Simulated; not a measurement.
# CH3BO2Si: molecular dynamics

Aim: follow the molecule's vibrations and see whether its bonds hold. The start is relaxed first. Runs: 150 steps of 0.5 fs under a Langevin thermostat, set from 300 K to 75 K by a schedule; 40 steps of 2.5 fs at constant energy, with velocities drawn for 700 K. SMILES of the start: O=C1B[SiH]1O.

Method: RKS PBE/STO-3G.

### 1 The starting structure

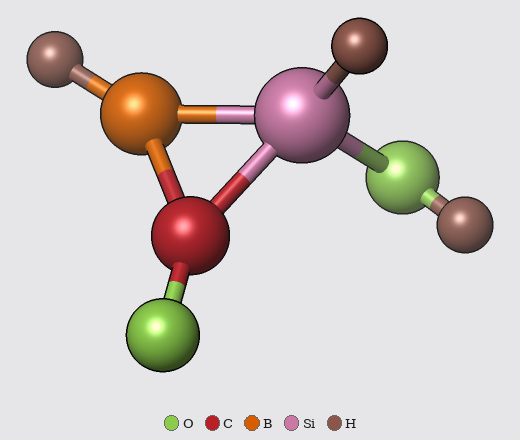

The starting structure, seen from a chosen angle (oxygen green, carbon red, boron orange, silicon pink, hydrogen brown).

As a file:

```xyz
8

O     0.6082   -2.2301    0.7230
C     0.4630   -0.9859    0.5285
B     0.6142    0.5884    1.1147
Si    0.1056    0.3822   -0.5637
O    -1.6691    0.5175   -0.7253
H     0.9475    1.3237    2.0129
H     0.9074    0.4799   -1.7519
H    -1.8845   -0.1329   -1.3940
```

### 2 Preparing the start

input.yaml reads:

```yaml
crystal:
  periodic: [false, false, false]
  atoms:
    - { symbol: O, position_ang: [0.6082, -2.2301, 0.723] }
    - { symbol: C, position_ang: [0.463, -0.9859, 0.5285] }
    - { symbol: B, position_ang: [0.6142, 0.5884, 1.1147] }
    - { symbol: Si, position_ang: [0.1056, 0.3822, -0.5637] }
    - { symbol: O, position_ang: [-1.6691, 0.5175, -0.7253] }
    - { symbol: H, position_ang: [0.9475, 1.3237, 2.0129] }
    - { symbol: H, position_ang: [0.9074, 0.4799, -1.7519] }
    - { symbol: H, position_ang: [-1.8845, -0.1329, -1.394] }
basis:
  gaussian: { orbitals: STO-3G }
hamiltonian:
  xc: pbe
relax:
  f_tol: 0.02
  max_steps: 40
output:
  orbitals: {}
```

Command:

```sh
$ dft run input.yaml --threads 1 --pin off --max-ram 2048MiB --backend cpu --events-out ev --progress --plain --runs-dir out
```

Output, shortened:

```text
Warning: RAYON_NUM_THREADS=1 ignored (pool sized by the plan → 1); use --threads N
[...]
Functional definition: PBE
[...]
451 factors; integrals over basis functions are off by at most 1.6e-5 eV
[...]
mean field -13548.68968022 eV, -497.9051621163 hartree, gradient 3.7e-5 eV, S^2 0.000000; 3 other end points of the search recorded, 0 dependent functions left out
[...]
reference -13548.68969852 eV, -497.9051627889 hartree; 22, 22 occupied and 10, 10 virtual orbitals, 451 factors
relax step   1: F+E_penalty+E_count = -13548.68968022 eV  Δ(F+E_penalty+E_count) = +0.000e0 eV  max|allowed force component| = 4.994e0 eV/Å  Δτ_max = 0.0000 Å  (117 SCF iters, accepted)
[...]
relax step   4: F+E_penalty+E_count = -13550.64015243 eV  Δ(F+E_penalty+E_count) = -4.854e-1 eV  max|allowed force component| = 1.938e0 eV/Å  Δτ_max = 0.1951 Å  (36 SCF iters, accepted)
[...]
relax step   7: F+E_penalty+E_count = -13551.90341458 eV  Δ(F+E_penalty+E_count) = -4.169e-1 eV  max|allowed force component| = 1.362e0 eV/Å  Δτ_max = 0.1956 Å  (36 SCF iters, accepted)
[...]
relax step  10: F+E_penalty+E_count = -13552.32333598 eV  Δ(F+E_penalty+E_count) = -8.523e-2 eV  max|allowed force component| = 7.021e-1 eV/Å  Δτ_max = 0.1987 Å  (30 SCF iters, accepted)
[...]
relax step  13: F+E_penalty+E_count = -13552.39635402 eV  Δ(F+E_penalty+E_count) = -7.212e-3 eV  max|allowed force component| = 7.456e-2 eV/Å  Δτ_max = 0.0348 Å  (30 SCF iters, accepted)
[...]
relax step  14: F+E_penalty+E_count = -13552.39691230 eV  Δ(F+E_penalty+E_count) = -5.583e-4 eV  max|allowed force component| = 1.073e-2 eV/Å  Δτ_max = 0.0137 Å  (31 SCF iters, accepted)
453 factors; integrals over basis functions are off by at most 3.4e-5 eV
mean field -13552.39691230 eV, -498.0414003823 hartree, gradient 1.1e-5 eV, S^2 0.000000; 1 other end points of the search recorded, 0 dependent functions left out
[...]
reference -13552.39693096 eV, -498.0414010683 hartree; 22, 22 occupied and 10, 10 virtual orbitals, 453 factors
Total energy: -13552.39693096 eV, -498.0414010683 hartree
Atom 0 at     0.053664    -2.120162     1.999329 Å, force     0.004094    -0.000661     0.000119 eV/Å
Atom 1 at     0.412330    -1.066983     1.482893 Å, force    -0.005277     0.003627    -0.004297 eV/Å
Atom 2 at     0.806462     0.158860     0.855361 Å, force     0.003045     0.003578     0.010112 eV/Å
Atom 3 at    -0.066259     0.608251    -0.674276 Å, force    -0.002015    -0.007120     0.002142 eV/Å
Atom 4 at    -1.296967    -0.387351    -1.333434 Å, force     0.005063     0.010726    -0.007741 eV/Å
Atom 5 at     1.646290     0.836201     1.310441 Å, force    -0.004970    -0.004599    -0.007352 eV/Å
Atom 6 at     0.131473     1.795526    -1.510991 Å, force     0.000680    -0.000553    -0.000943 eV/Å
Atom 7 at    -1.594692     0.118458    -2.185124 Å, force    -0.000620    -0.005000     0.007961 eV/Å
Dipole moment:    -0.274108     0.267599    -0.598594 e Å
```

Run time: 91 s. Hardware: 1 thread of Intel Xeon at 2.50GHz (Skylake/Cascade Lake), shared host; peak memory 0.15 GiB.

Step by step:

```
step  energy from step 1 (eV)  largest force component (eV/Å)
   1                   0.0000                          4.9943
   2                  -0.9776                          2.1580
   3                  -1.4651                          1.9502
   4                  -1.9505                          1.9378
   5                  -2.3752                          2.7779
   6                  -2.7969                          1.7542
   7                  -3.2137                          1.3615
   8                  -3.4094                          0.8149
   9                  -3.5484                          1.2446
  10                  -3.6337                          0.7021
  11                  -3.6882                          0.6872
  12                  -3.6995                          0.4108
  13                  -3.7067                          0.0746
  14                  -3.7072                          0.0107
```

Step 1 is the start.

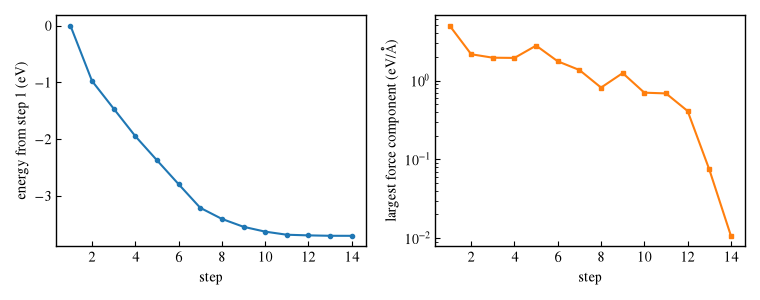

How energy and force went from step to step.

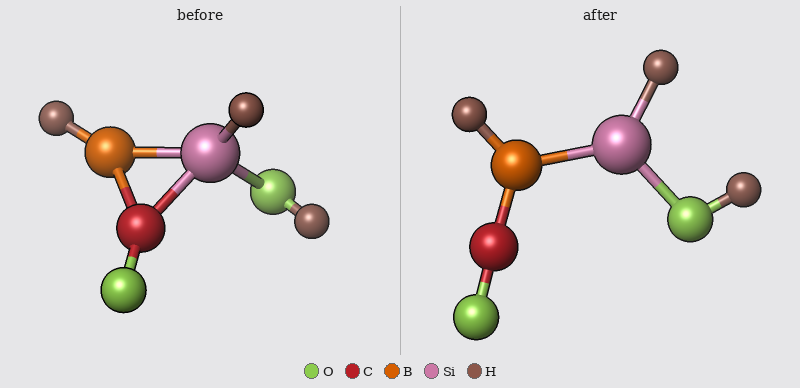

The structure before (left) and after (right), drawn at the same scale.

After: Bond lengths: O1–C2 1.227 Å, C2–B3 1.432 Å, B3–Si4 1.818 Å, Si4–O5 1.715 Å, B3–H6 1.171 Å, Si4–H7 1.466 Å, O5–H8 1.034 Å. Angles: O1–C2–B3 178.6°, C2–B3–Si4 116.6°, C2–B3–H6 121.5°, Si4–B3–H6 121.9°, B3–Si4–O5 121.6°, B3–Si4–H7 128.0°, O5–Si4–H7 110.3°, Si4–O5–H8 103.8°.

Pairs that crossed the distance rule for bonds on the way: moved apart C2–Si4.

### 3 Run 1

150 steps of 0.5 fs under a Langevin thermostat, set from 300 K to 75 K by a schedule, from the relaxed start.

input.yaml reads:

```yaml
crystal:
  periodic: [false, false, false]
  atoms:
    - { symbol: O, position_ang: [0.053664, -2.120162, 1.999329] }
    - { symbol: C, position_ang: [0.41233, -1.066983, 1.482893] }
    - { symbol: B, position_ang: [0.806462, 0.15886, 0.855361] }
    - { symbol: Si, position_ang: [-0.066259, 0.608251, -0.674276] }
    - { symbol: O, position_ang: [-1.296967, -0.387351, -1.333434] }
    - { symbol: H, position_ang: [1.64629, 0.836201, 1.310441] }
    - { symbol: H, position_ang: [0.131473, 1.795526, -1.510991] }
    - { symbol: H, position_ang: [-1.594692, 0.118458, -2.185124] }
basis:
  gaussian: { orbitals: STO-3G }
hamiltonian:
  xc: pbe
md:
  timestep: 0.5
  n_steps: 150
  ensemble: nvt_langevin
  temperature: 300.0
  initial_velocities: maxwell_boltzmann
  seed: 301813
  friction: 0.05
  temperature_schedule:
    - { n_steps: 37, end_temperature: 300.0 }
    - { n_steps: 113, end_temperature: 75.0 }
```

Command:

```sh
$ dft run input.yaml --threads 1 --pin off --max-ram 2048MiB --backend cpu --events-out ev --progress --plain --runs-dir out
```

Output, shortened:

```text
Warning: RAYON_NUM_THREADS=1 ignored (pool sized by the plan → 1); use --threads N
[...]
Functional definition: PBE
[...]
452 factors; integrals over basis functions are off by at most 1.2e-5 eV
[...]
mean field -13552.39689116 eV, -498.0413996054 hartree, gradient 2.7e-5 eV, S^2 0.000000; 0 other end points of the search recorded, 0 dependent functions left out
[...]
reference -13552.39690978 eV, -498.0414002899 hartree; 22, 22 occupied and 10, 10 virtual orbitals, 452 factors
md step     0: t =     0.00 fs  T =   262.5 K (target 300.0 K)  F+E_penalty+E_count = -13552.39689116 eV  E_kin = 0.271446 eV  (25 SCF iters)
[...]
md step    18: t =     9.00 fs  T =   118.1 K (target 300.0 K)  F+E_penalty+E_count = -13552.23545878 eV  E_kin = 0.122106 eV  (23 SCF iters)
[...]
md step    36: t =    18.00 fs  T =   363.7 K (target 300.0 K)  F+E_penalty+E_count = -13552.30388604 eV  E_kin = 0.376081 eV  (32 SCF iters)
[...]
md step    54: t =    27.00 fs  T =   172.1 K (target 267.1 K)  F+E_penalty+E_count = -13552.21004499 eV  E_kin = 0.177946 eV  (33 SCF iters)
[...]
md step    72: t =    36.00 fs  T =   244.0 K (target 231.3 K)  F+E_penalty+E_count = -13552.25672487 eV  E_kin = 0.252329 eV  (31 SCF iters)
md step    73: t =    36.50 fs  T =   279.8 K (target 229.3 K)  F+E_penalty+E_count = -13552.25718742 eV  E_kin = 0.289323 eV  (31 SCF iters)
md step    74: t =    37.00 fs  T =   281.4 K (target 227.3 K)  F+E_penalty+E_count = -13552.26248368 eV  E_kin = 0.290949 eV  (31 SCF iters)
```

### 4 More of the same log: dynamics from the start

The log, continued, shortened:

```text
md step    75: t =    37.50 fs  T =   311.5 K (target 225.3 K)  F+E_penalty+E_count = -13552.27350089 eV  E_kin = 0.322070 eV  (31 SCF iters)
[...]
md step    94: t =    47.00 fs  T =   277.5 K (target 187.5 K)  F+E_penalty+E_count = -13552.26072243 eV  E_kin = 0.286917 eV  (32 SCF iters)
[...]
md step   113: t =    56.50 fs  T =   123.6 K (target 149.7 K)  F+E_penalty+E_count = -13552.20812919 eV  E_kin = 0.127767 eV  (24 SCF iters)
[...]
md step   132: t =    66.00 fs  T =    93.2 K (target 111.8 K)  F+E_penalty+E_count = -13552.26840698 eV  E_kin = 0.096381 eV  (24 SCF iters)
[...]
md step   149: t =    74.50 fs  T =    94.5 K (target 78.0 K)  F+E_penalty+E_count = -13552.31245177 eV  E_kin = 0.097726 eV  (32 SCF iters)
[...]
md step   150: t =    75.00 fs  T =    95.2 K (target 76.0 K)  F+E_penalty+E_count = -13552.30684624 eV  E_kin = 0.098412 eV  (27 SCF iters)
Total energy: -13552.30686455 eV, -498.0380911887 hartree
Atom 0 at     0.072348    -2.180751     2.021236 Å, force     0.136300     0.180334     0.086092 eV/Å
Atom 1 at     0.453385    -1.125983     1.519929 Å, force    -0.850489    -1.664437     0.365347 eV/Å
Atom 2 at     0.855425     0.039538     0.863757 Å, force     0.906201     1.599998    -0.160586 eV/Å
Atom 3 at    -0.011361     0.693435    -0.587751 Å, force    -0.553661    -0.462517    -0.553337 eV/Å
Atom 4 at    -1.292736    -0.132634    -1.424977 Å, force     0.555462    -0.052543     0.848792 eV/Å
Atom 5 at     1.740324     0.654562     1.353668 Å, force    -0.180725    -0.056548    -0.275184 eV/Å
Atom 6 at     0.321174     1.868464    -1.388729 Å, force     0.101589     0.193071     0.100115 eV/Å
Atom 7 at    -1.598936     0.577416    -2.097932 Å, force    -0.114677     0.262642    -0.411239 eV/Å
Dipole moment:    -0.271555     0.375239    -0.509163 e Å
```

Run time: 11 min. Hardware: 1 thread of Intel Xeon at 2.50GHz (Skylake/Cascade Lake), shared host; peak memory 0.094 GiB.

### 5 Frames and traces

One step in 8; energies are changes from step 0:

| time (fs) | T (K) | potential energy change (meV/atom) |
| --- | --- | --- |
| 0.0 | 262 | 0.0 |
| 4.0 | 166 | 7.6 |
| 8.0 | 127 | 20.0 |
| 12.0 | 254 | 16.5 |
| 16.0 | 207 | 19.3 |
| 20.0 | 344 | 17.9 |
| 24.0 | 224 | 20.3 |
| 28.0 | 202 | 19.9 |
| 32.0 | 305 | 16.8 |
| 36.0 | 244 | 17.5 |
| 40.0 | 356 | 17.9 |
| 44.0 | 215 | 21.3 |
| 48.0 | 249 | 16.8 |
| 52.0 | 217 | 16.9 |
| 56.0 | 116 | 24.7 |
| 60.0 | 123 | 23.0 |
| 64.0 | 126 | 17.3 |
| 68.0 | 140 | 11.3 |
| 72.0 | 120 | 9.7 |
| 75.0 | 95 | 11.3 |

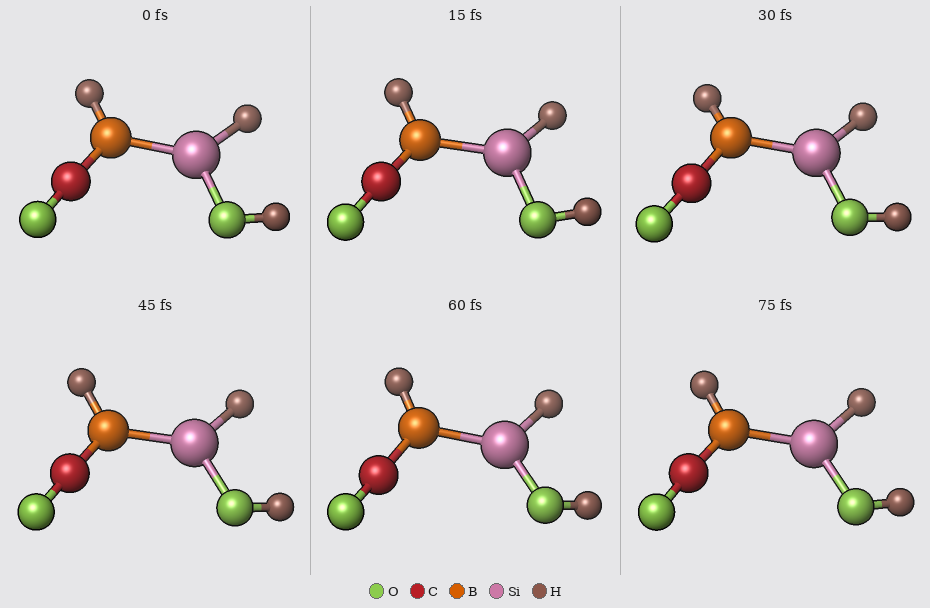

The system at six times, viewed from a chosen angle. Sticks join atoms within a bonding distance in each frame.

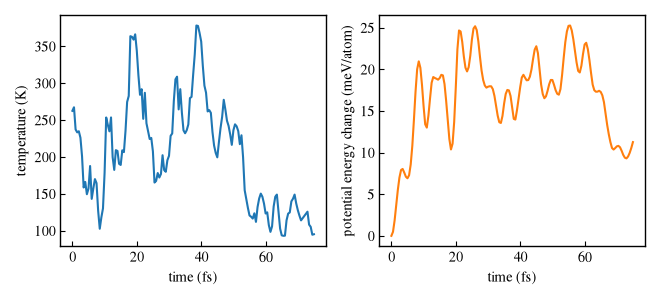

Traces against time; each panel has its own scale.

(Part 1 of 2 ends here.)
